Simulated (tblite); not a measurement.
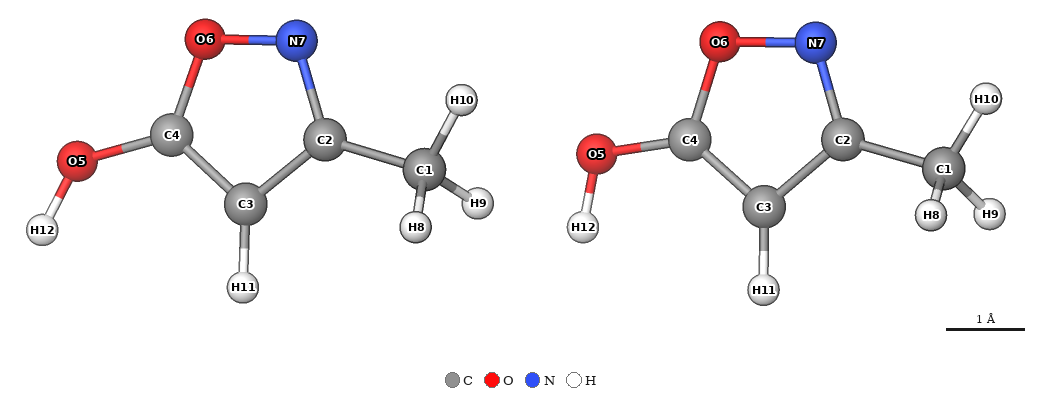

Two geometries of C₄H₅NO₂, drawn at one scale. One is the start of a relaxation, the other its converged end. A ball-and-stick model, seen from a free direction.

These are results of tblite, GFN2-xTB geometry optimisation, gas phase, not measurements. 

Which geometry has the lower energy?

The right one is the relaxed one. The atom that moves furthest after the best rigid fit is H12 (0.28 Å). Largest moves by element: H 0.28 Å, O 0.11 Å, N 0.10 Å, C 0.08 Å. Among the contacts that change: O6–N7 1.309 → 1.364 Å, C4–O5 1.391 → 1.338 Å, C1–H10 1.135 → 1.085 Å, C2–N7 1.348 → 1.305 Å. Bond angles that change, for instance: C4–O5–H12 126.6° → 110.0°, O5–C4–O6 124.2° → 116.9°, C3–C4–O5 126.2° → 132.9°. After 66 geometry steps the energy has fallen by 12.0 kcal/mol.

The GFN2-xTB geometry optimisation behind this (12 atoms in its input) took 0.45 s of wall time on one thread of Arm Neoverse N1, with a peak memory of 0.18 GiB. The host was shared with other jobs.
